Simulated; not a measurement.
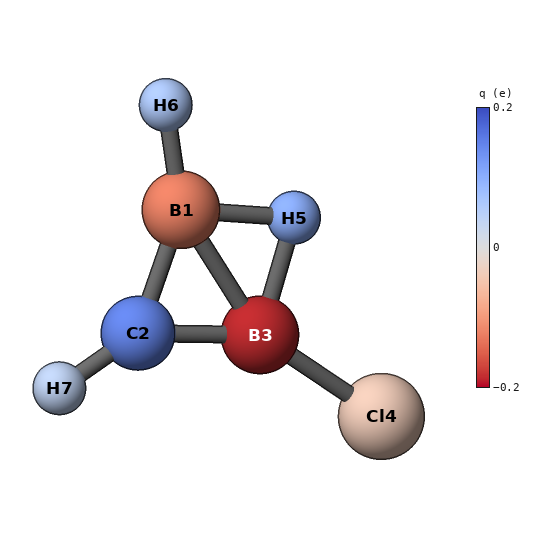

Atoms are coloured by their Mulliken charges. Computed geometry: PBE-D4/def2-SVP optimisation. No frequency run is at hand to confirm it as a minimum. Level of theory: RKS PBE-D4/def2-SVP.

List the Mulliken charges.

| atom | value (e) |
| --- | --- |
| B1 | −0.12 |
| C2 | 0.14 |
| B3 | −0.18 |
| Cl4 | −0.04 |
| H5 | 0.10 |
| H6 | 0.06 |
| H7 | 0.04 |

Mulliken values depend strongly on the basis set and can even reverse the polarity of a bond.

The run behind this (7 atoms in its input) took 6 s of wall time on 2 threads of Intel Xeon Platinum 8488C. The host was shared, and the program was a development build.
